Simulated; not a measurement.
# States layer by layer in honeycomb SiS under honeycomb ZnO

The density of states of honeycomb SiS under honeycomb ZnO, projected onto the atoms of each layer (PBE-D3(BJ), 18 × 18 k-points in the plane). Symbols along the top name the layers, the dashed line is the valence edge. The brightest or darkest 1 % of values share one colour.

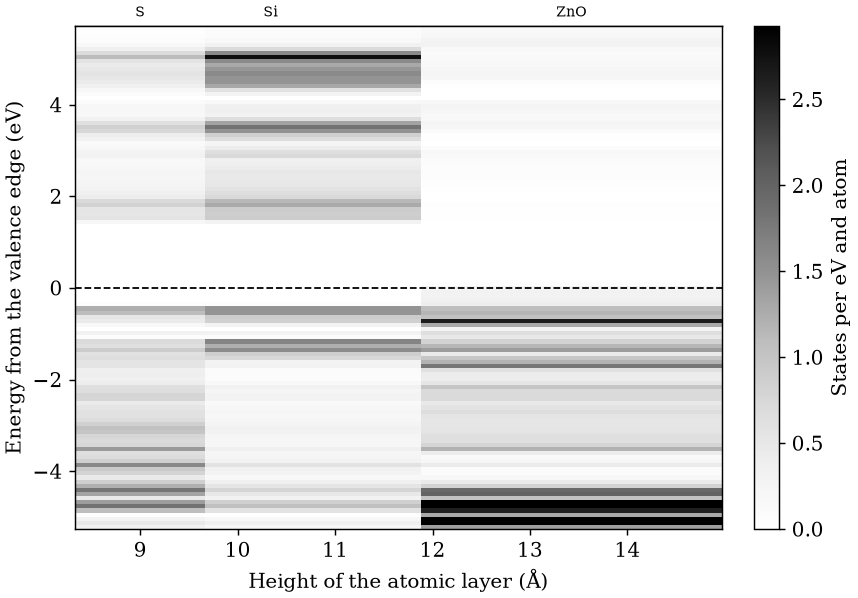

On this mesh of k-points the gap is 1.35 eV, and no layer has states in it. In the top 1 eV of the valence band the ZnO layer at 13.4 Å has the most states per atom (0.82 per eV), in the lowest 1 eV of the conduction band the Si layer at 10.3 Å (0.70). Both sheets share one cell in the plane, so at least one of them is strained.

Values given without a source come from calculations.

Run time: 25 s on 2 threads of Intel Xeon 6975P-C (Granite Rapids), shared host (SCF, bands and DOS, PBE-D3(BJ), ZnSiSO, 4 atoms, k-mesh 18×18×1, cutoff 420 eV).
